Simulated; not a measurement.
Run report: Ge₄Si₄N, geometry relaxation (part 1 of 4)

- system: Ge₄Si₄N (slab, 9 atoms in the cell)
- method: DFT PBE+D3(BJ), scalar-relativistic, plane waves, PAW, PAW set soft_1, spin-polarised

The input holds or restrains some coordinates. Forces given for the steps count only the free coordinates. Figures and captions count atoms from 1; the log counts them from 0 in places.

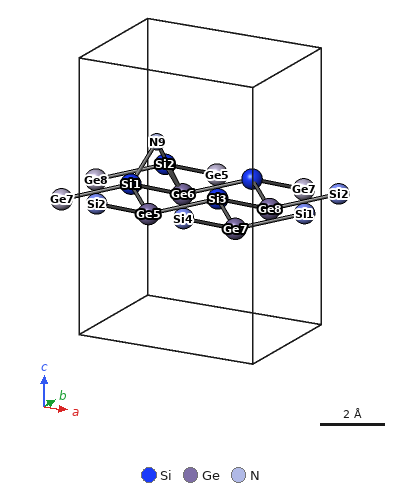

Figure 1. The input geometry (ball-and-stick view of the cell of the calculation, with the vacuum cut short, seen slightly off an axis; neighbours outside the cell are drawn fainter; atoms are numbered from 1 in the order of the input). An atom can appear more than once, as a periodic image. Near neighbours in the periodic cell (some may lie outside the picture): Si has 3 Ge at 2.34 Å and 1 N at 1.66 Å; Si has 3 Ge at 2.34 Å; Ge has 3 Si at 2.34 Å; Ge has 1 N at 2.13 Å and 3 Si at 2.34 Å; N has 1 Ge at 2.13 Å and 1 Si at 1.66 Å.

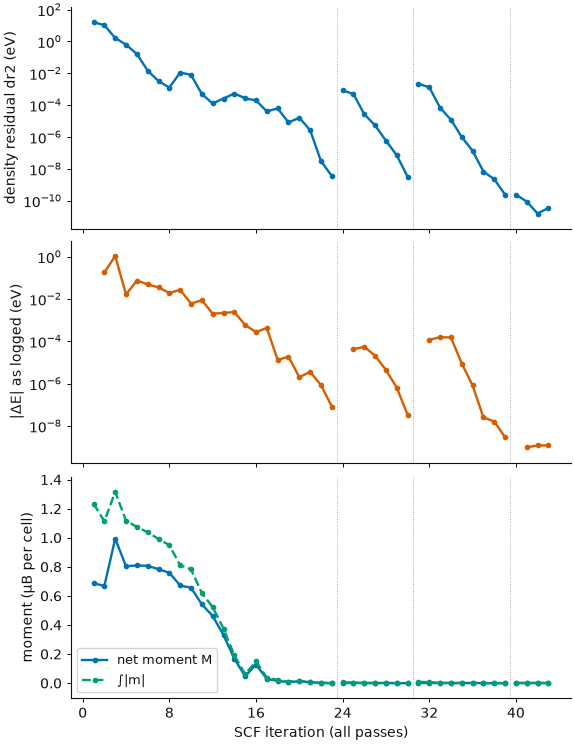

Figure 2. Convergence of the self-consistent field: density residual dr2, size of the energy change and magnetic moment against the SCF iteration. The dotted lines part the SCF passes of the relaxation: geometry steps, rejected trials and re-solves on a re-selected basis. The passes take 23, 7, 9 and 4 iterations. The net moment goes from 0.7 to 0.0 μB per cell, and ∫|m| falls to zero.

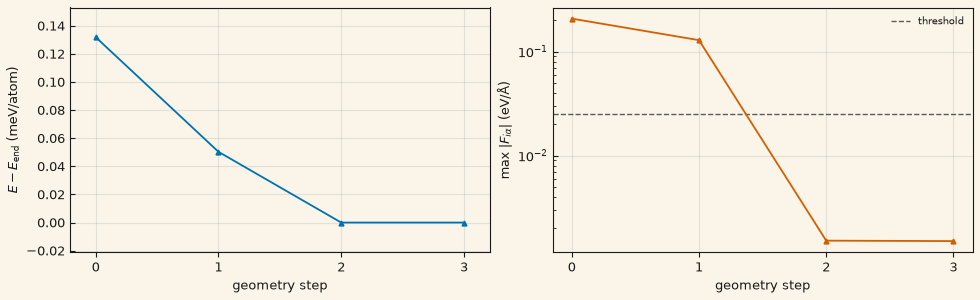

Figure 3. Progress of the restrained relaxation, step by step (the first geometry is step 0 here and step 1 in the log). The largest move is that of N9, 0.011 Å. Si and Ge stay in place. The lattice vectors keep their values. Among the contacts that change: Ge6–N9 2.130 → 2.120 Å, Si1–N9 1.661 → 1.653 Å. After 3 geometry steps the energy has fallen by 0.1 meV per atom. The largest force component goes from 0.21 to 0.0015 eV/Å. (Atoms are counted from 1 in the order of the input.)

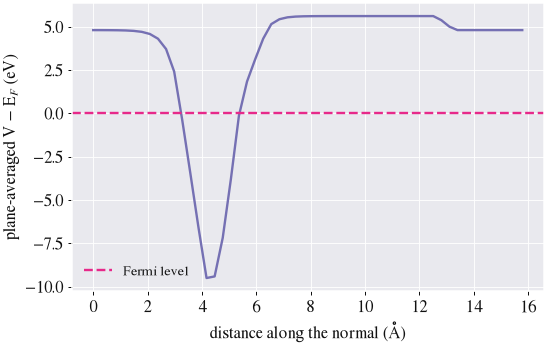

Figure 4. Plane average of the electrostatic potential energy of an electron across the cell, from the Fermi level. The vacuum level lies 5.61 eV above the Fermi level on the upper side and 4.80 eV on the lower.

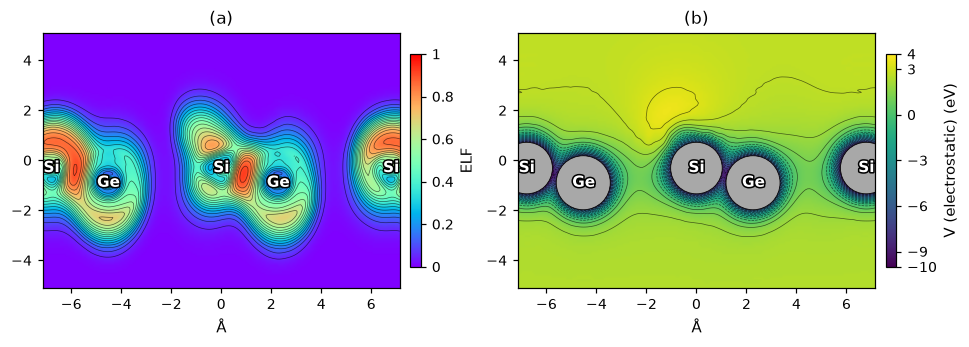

Figure 5. (a) electron localisation function; (b) electrostatic potential (local pseudopotential plus Hartree) felt by an electron on the (110) plane of the calculation cell, a cut from vacuum to vacuum. Grey discs, where drawn, cover atomic cores. Si–Ge (2.34 Å): the ELF peaks at about 0.90 between the atoms (localised, shared-pair bonding). The strong features right at Ge lie inside the PAW spheres (semicore, d or f shells) and say nothing about bonding. In a PAW calculation such maps are meaningful between the atoms, not at the nuclei.

The input and output of the run follow.

**The input**
```yaml
crystal:
  lattice:
    - [7.8413045371, -1.0e-10, 0.0]
    - [-3.9206522685, 6.790768928, 0.0]
    - [0.0, 0.0, 16.0880080955]
  atoms:
    - { symbol: Si, position: [0.1666666667, 0.3333333333, 0.2851818614] }
    - { symbol: Si, position: [0.1666666667, 0.8333333333, 0.2851818614] }
    - { symbol: Si, position: [0.6666666667, 0.3333333333, 0.2851818614] }
    - { symbol: Si, position: [0.6666666667, 0.8333333333, 0.2851818614] }
    - { symbol: Ge, position: [0.3333333333, 0.1666666667, 0.248632396] }
    - { symbol: Ge, position: [0.3333333333, 0.6666666667, 0.248632396] }
    - { symbol: Ge, position: [0.8333333333, 0.1666666667, 0.248632396] }
    - { symbol: Ge, position: [0.8333333333, 0.6666666667, 0.248632396] }
    - { symbol: "N", position: [0.25, 0.5, 0.360771278], spin: 3.0 }
basis:
  ecutwfc: 420
kpoints:
  mp_grid: { grid: [6, 6, 1] }
hamiltonian:
  xc: pbe
  pseudopotentials: { kind: paw, paw: { folder: soft_1 } }
  dispersion: d3bj
scf:
  occupations: { method: gaussian, width: 0.1 }
output:
  forces: true
  eigenvalues: true
  populations: true
  write_density: true
  write_potential: true
  elf: true
  volumetric_format: npy
magnetization:
  spin_polarized: true
relax:
  adjacent_minimum: "off"
  f_tol: 0.025
  max_steps: 16
  constraints: [{ sites: [0, 1, 2, 3, 4, 5, 6, 7] }, { sites: [8], fix: xy }]
efield:
  axis: 3
  dipole_correction: true
  ramp_width: 0.04
```

Run as:
```bash
dft run input.yaml --threads 2 --pin off --max-ram 6144MiB --backend cpu --events-out ev --progress --plain --runs-dir out
```

**Output**
```
Engine: dft, x86_64-unknown-linux-gnu
Pseudopotentials: kind: paw
Pseudopotential: Si, paw, valence charge 4, recommended cutoff 420 eV (normal), [file]
Pseudopotential: Ge, paw, valence charge 14, recommended cutoff 420 eV (normal), [file]
Pseudopotential: N, paw, valence charge 5, recommended cutoff 420 eV (normal), [file]
Functional definition: PBE
  parameter kappa = 0.804
  parameter beta = 0.06672455060314922
  exchange = pbe_x(kappa = kappa, mu = beta*pi^2/3)
  correlation = pbe_c(beta = beta)
Crystal: 9 atoms, lattice volume = 856.662 Å³
Basis set: ecut = 420 eV, 16715 PW (Γ), exchange–correlation on 108×108×216 points (8 copies of the dense FFT grid, shifted against one another)
Bands: 49, of which v1, the nominal top of the filled ones, is band 39 counted from 1 (38 counted from 0)
Symmetry: 2 space group operations
k-points: 13 of 36 (time reversal used)
Non-local potential: Si, projectors of the file, l = 0: 2, l = 1: 2, l = 2: 1
Non-local potential: Ge, projectors of the file, l = 0: 2, l = 1: 2, l = 2: 3, l = 3: 1
Non-local potential: N, projectors of the file, l = 0: 2, l = 1: 2, l = 2: 1
PAW form: soft (Blöchl's): semilocal exchange-correlation on the pseudo side does not see the compensation charge
PAW one-centre angular grid: Si, 110 points (default); XC on 64 Gauss nodes
PAW one-centre angular grid: Ge, 590 points (default); XC on 64 Gauss nodes
PAW one-centre angular grid: N, 110 points (default); XC on 64 Gauss nodes
Initial density: superposition of atomic densities (neutral atoms: chi_scale 0, normalization atom)
Starting moments: Σ|m| = 3 μB on 1 of 9 sites
Initial wavefunctions: pseudopotential atomic-orbital guess
Functional: x = pbe(κ = 0.804, μ = 0.2195149727645171), c = pbe(β = 0.06672455060314922)
```

Run time: the PBE+D3(BJ) relaxation behind this (9 atoms in its input) took 5.5 min of wall time on 2 threads of Intel Xeon Platinum 8259CL (Skylake/Cascade Lake), with a peak memory of 1.5 GiB. The host was shared, so the time is rough. The program was a development build.
